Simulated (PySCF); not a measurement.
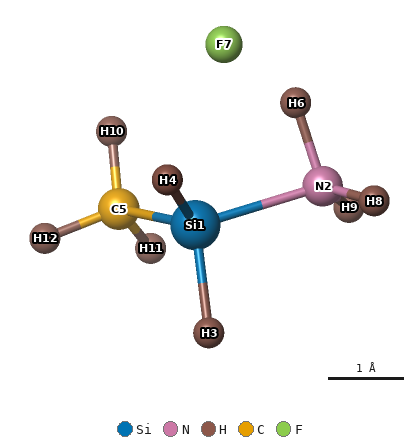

**Figure 1.** The input geometry (ball-and-stick view, seen at a tilt; atoms are numbered from 1 in the order of the input). Bond lengths as drawn: C–H 1.08 to 1.09 Å, C–Si 1.89 Å, H–N 1.01 to 1.18 Å, H–Si 1.45 to 1.48 Å and N–Si 1.84 Å.

# Frequency calculation, with input and output: CH$_{8}$FNSi

System: CH$_{8}$FNSi.
Method: RKS PBE0-D4/def2-SVP, density fitting (PySCF 2.14.0).

**The input**
```python
import json, numpy as np
from pyscf import gto, scf, dft, mp, cc
EV, BOHR = 27.211386245988, 0.529177210903
mol = gto.M(atom="""
Si -0.801000 0.135400 -0.102000
N 0.007600 -1.447000 0.368400
H -1.659200 -0.295100 -1.229100
H -1.656100 0.548400 0.990600
C 0.538200 1.266900 -0.799600
H 0.480900 -0.902700 1.305400
F 0.584300 0.172800 1.951100
H -0.616400 -2.199000 0.626000
H 0.704900 -1.800000 -0.273500
H 1.252900 1.549700 -0.035600
H 1.078300 0.796200 -1.617200
H 0.085600 2.174200 -1.184400
""", basis="def2-svp", charge=0, spin=0, max_memory=8670, verbose=0)
def mean_field(mol, dm=None):
    mf = dft.RKS(mol, xc="pbe0").density_fit()
    mf.conv_tol = 1e-9; mf.grids.level = 4
    mf.kernel(dm0=dm)
    if not mf.converged: mf = mf.newton().run(mf.mo_coeff, mf.mo_occ)
    assert mf.converged
    return mf
def d4(mol):
    from pyscf.dispersion.dftd4 import DFTD4Dispersion
    real = gto.M(atom=[(mol.atom_pure_symbol(i), mol.atom_coord(i)) for i in range(12)], unit='B', charge=mol.charge, spin=None, basis='def2-svp', verbose=0)
    r = DFTD4Dispersion(real, xc="pbe0", atm=True).get_dispersion(grad=True); return r["energy"], r["gradient"]
def energy_and_gradient(mol, dm=None):
    mf = mean_field(mol, dm); e, g = d4(mol)
    return mf, (mf.e_tot + e) * EV, (mf.nuc_grad_method().kernel()[:12] + g) * EV / BOHR
out = {}
from pyscf.hessian import thermo
mf = mean_field(mol); n = mol.natm; h = mf.Hessian().kernel(); x0 = mol.atom_coords()
for i in range(n):
    for a in range(3):
        g = []
        for s in (1, -1):
            x = x0.copy(); x[i, a] += s * 0.005; g.append(d4(mol.set_geom_(x, unit='B', inplace=False))[1])
        h[i, :, a, :] += (g[0] - g[1]) / 0.01
for i in range(n): h[i, i] -= h[i].sum(0)  # translational sum rule: the analytic Hessian lacks the grid's response
w = thermo.harmonic_analysis(mol, h, imaginary_freq=False)['freq_wavenumber']; r = w[w > 0] * 1.239842e-4; T = [298.15, 498.15, 698.15, 898.15]
print("Vibrations: " + " ".join(f"{a:.2f}" for a in w) + f" cm⁻¹, zero-point energy {r.sum() / 2:.6f} eV")
A = [r.sum() / 2 + 8.617333e-5 * t * np.log(1 - np.exp(-r / 8.617333e-5 / t)).sum() for t in T]
out.update(energy=(mf.e_tot + d4(mol)[0]) * EV, converged=True, hessian=(h.transpose(0, 2, 1, 3).reshape(3 * n, -1) * EV / BOHR**2).round(5).tolist(), temperatures=T, free_energy=A)
out['s2'] = mf.spin_square()[0]; out['nelec'] = mol.nelec
print(f"Total energy {out['energy']:.6f} eV, <S^2> {out['s2']:.4f}")
json.dump(out, open("out.json", "w"), default=float)
```

Run on 4 threads of Intel Xeon @ 2.50GHz, 180 GiB of memory available, shared host.

Command:
```bash
OMP_NUM_THREADS=4 python run.py
```

**Log**
```
Vibrations: -490.81 -367.39 -114.87 146.97 227.86 371.39 431.66 499.36 571.41 644.66 680.05 762.40 827.59 832.50 869.19 962.92 986.65 1210.71 1390.46 1430.31 1504.18 1549.41 1878.56 2292.67 2474.74 3197.58 3305.11 3332.30 3638.89 3737.23 cm⁻¹, zero-point energy 2.464606 eV
Total energy -13236.968591 eV, <S^2> 0.0000
```

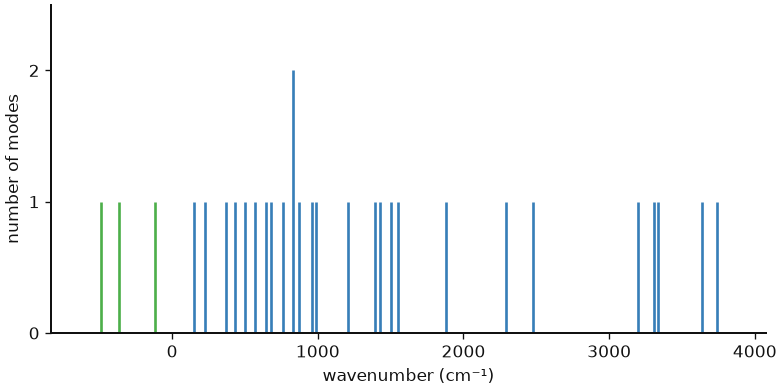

**Figure 2.** Harmonic vibrational wavenumbers from the force constants; neighbouring modes closer than 19 cm⁻¹ are counted in one stick, and imaginary ones are drawn at negative wavenumbers. 30 modes from 491i to 3737 cm⁻¹, 3 imaginary beyond 8i (491i, 367i, 115i cm⁻¹): not a minimum.

**Key numbers**

| quantity | value |
| --- | --- |
| outcome | converged |
| total energy | −13236.9686 eV |
| wall time | 4.5 min (CPU time 12 min) |
| peak memory | 1.4 GiB |
